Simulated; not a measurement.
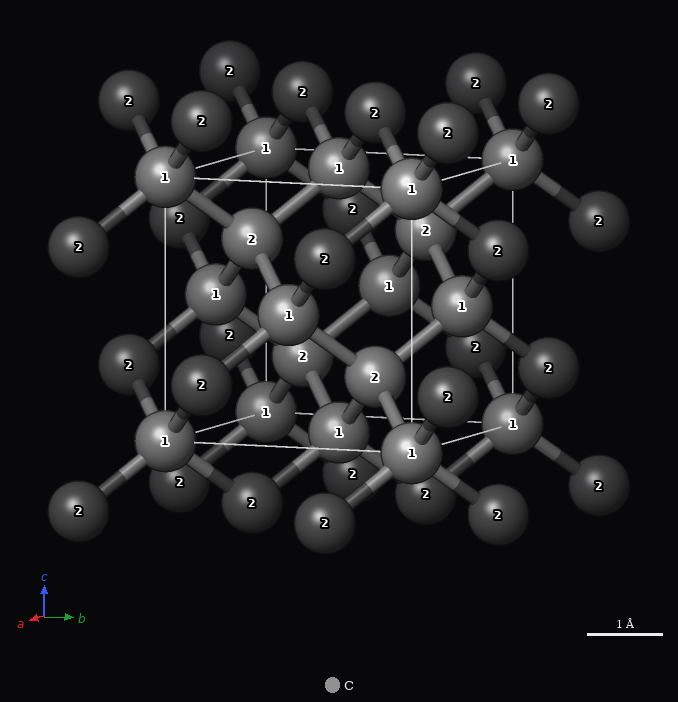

Figure 1. The structure (ball-and-stick view of the cell 4 times as large as that of the calculation, set on its symmetry axes, seen slightly off an axis; neighbours outside the cell are drawn fainter; atoms are numbered from 1 in the order of the input). Near neighbours in the crystal (not all of them lie inside the picture): C has 4 C at 1.54 Å.

C: single-point calculation

System: C (Fd-3m, 2 atoms in the cell).
Method: DFT, PBE, plane waves, PAW.

The structure was built on a prototype by a generator. The geometry comes from this level: r2SCAN.

The input
```yaml
crystal:
  lattice:
    - [0.0, 1.7801241411, 1.7801241411]
    - [1.7801241411, 0.0, 1.7801241411]
    - [1.7801241411, 1.7801241411, 0.0]
  atoms:
    - { symbol: C, position: [0.0, 0.0, 0.0] }
    - { symbol: C, position: [0.25, 0.25, 0.25] }
kpoints:
  mp_grid: { grid: [8, 8, 8] }
hamiltonian:
  xc: pbe
scf:
  occupations: { method: fixed }
  n_extra_bands: 4
  max_iter: 95
output:
  forces: true
  stress: true
  eigenvalues: true
total_charge: 0.1
```

Run on 4 threads of Arm Neoverse V1, 24 GiB of memory available, shared host.

Command:
```bash
dft run input.yaml --threads 4 --pin off --max-ram 3686MiB --backend cpu --events-out ev --progress --plain --runs-dir out
```

What the program printed
```
Error: inconsistent input (total_charge, scf.occupations.method): 0.1 gives a fractional electron count (7.900) which fixed/explicit occupations and the σ = 0 step fill (a smearing width below the step floor) cannot realise — use a smearing method with a finite width, such as fermi_dirac, or give a charge that leaves a whole count
```

What the run reported

| quantity | value |
| --- | --- |
| outcome | refused by the program |
| space group (tolerance 0.01 Å) | Fd-3m (227) |

Some settings of this run were drawn to be unusual or wrong. The program refused the input: “inconsistent input (total_charge, scf.occupations.method): 0.1 gives a fractional electron count (7.900) which fixed/explicit occupations and the σ = 0 step fill (a smearing width below the step floor) cannot realise — use a smearing method with a finite width, such as fermi_dirac, or give a charge that leaves a whole count”

Timing: the run behind this (2 atoms in its input) lasted 0.03 s of wall time on 4 threads of Arm Neoverse V1. The machine was shared with other jobs. The program was a development build.
